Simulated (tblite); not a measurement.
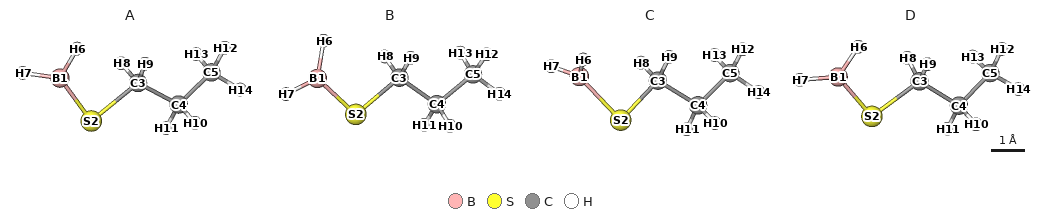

4 geometries from one relaxation of C$_{3}$H$_{9}$BS, in shuffled order. Style: ball-and-stick. Shown at a tilt.

The calculation used GFN2-xTB geometry optimisation, gas phase (tblite 0.8.0). 

Q: Order the frames from highest to lowest energy.

A: C, A, D, B. They are steps 0, 30, 37, 89, at +0.946 eV, +0.555 eV, +0.182 eV relative to the last. Over 89 geometry steps the energy falls by 0.946 eV. The largest move after the best rigid fit is that of H7, 1.47 Å. Largest moves by element: H 1.47 Å, S 0.29 Å, C 0.11 Å, B 0.09 Å. Near-neighbour distances that change, for instance: B1–S2 1.902 → 1.743 Å, C4–H11 1.116 → 1.091 Å, S2–C3 1.821 → 1.845 Å, C3–C4 1.543 → 1.520 Å. Bond angles that change, for instance: B1–S2–C3 93.8° → 103.6°, S2–B1–H7 120.0° → 117.0°, S2–C3–H8 110.2° → 107.4°. Groups turn about B1–S2 by about 90°. Cost: 0.45 s on 1 thread of Arm Neoverse V1 (shared host).
